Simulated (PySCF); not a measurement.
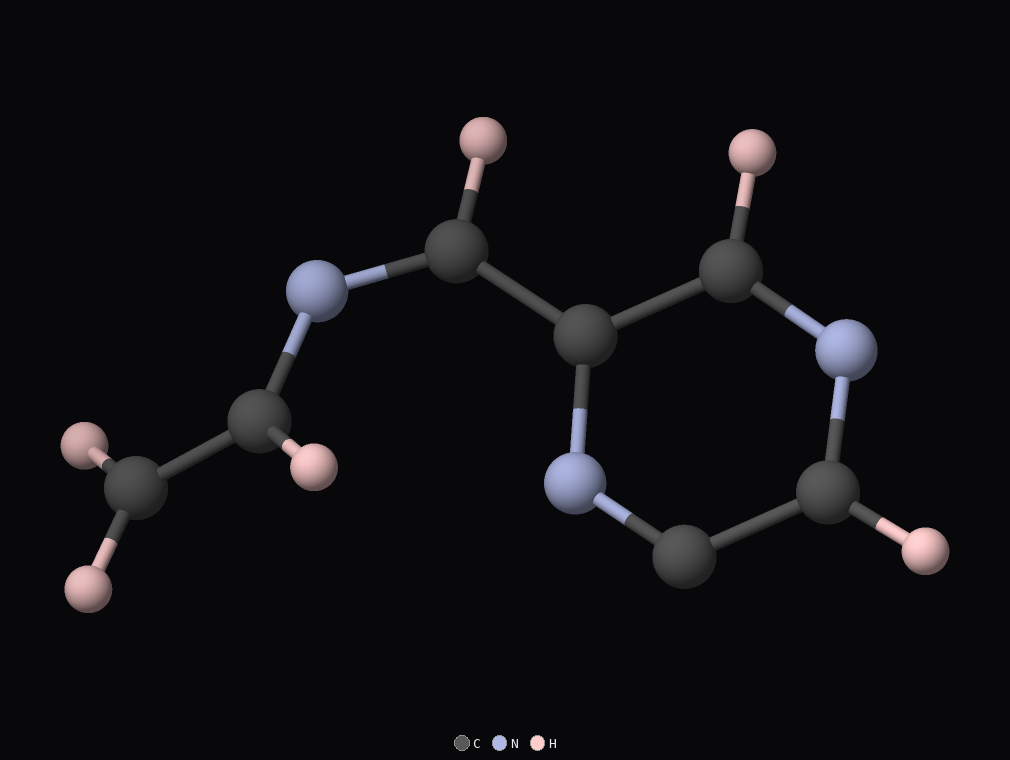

The species is neutral and a spin doublet. The computed structure is the end point of a GFN2-xTB optimisation. No frequency run is at hand to confirm it as a minimum. Level of theory: UKS B3LYP, pcH-1 on C H N, non-relativistic (PySCF 2.14.0).

**Give the ⟨S²⟩ of the determinant at this level.**

0.755.

**Estimate the isotropic g value.**

2.00219.

Timing: the PySCF run behind this (16 atoms in its input) needed 73 s of wall time on one thread of Intel Xeon 6975P-C, with a peak memory of 1.1 GiB. The host was shared, so the time is rough.
